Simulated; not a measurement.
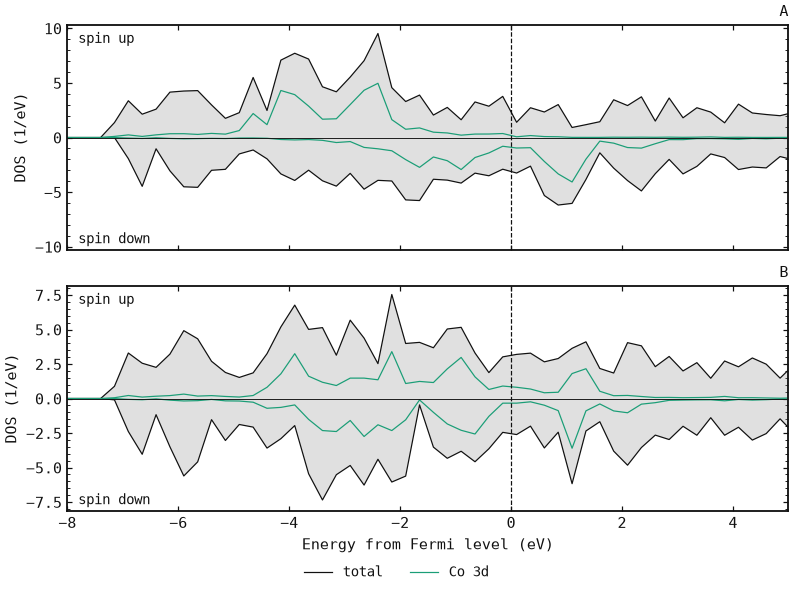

Spin-resolved densities of states of CoSb₂O₃ (defect cell), 12 atoms in the cell, in two magnetic states on the same cell (spin down negative; each from its own Fermi level). DFT with r2SCAN, PAW plane waves, spin-polarised, 3×5×2 k mesh, 500 eV cutoff.

Which panel is which state: ferrimagnetic and ferromagnetic?

Answer. A is ferromagnetic (net moment 5.0 μB, local moments 5.5 μB in all, metal); B is ferrimagnetic (net moment 0.4 μB, local moments 4.8 μB in all, metal). Unequal spin channels mark a net moment; equal ones mean that moments cancel or are absent.

Which of these states is lowest in energy?

Answer. The ferromagnetic one; the ferrimagnetic state lies 12 meV an atom higher. Other orders weren't compared here.

Of two timed runs behind this (inputs of 12 atoms), the shorter took 4.2 min of wall time and the longer 5.8 min, on 2 threads (processor not recorded). The program was a development build.
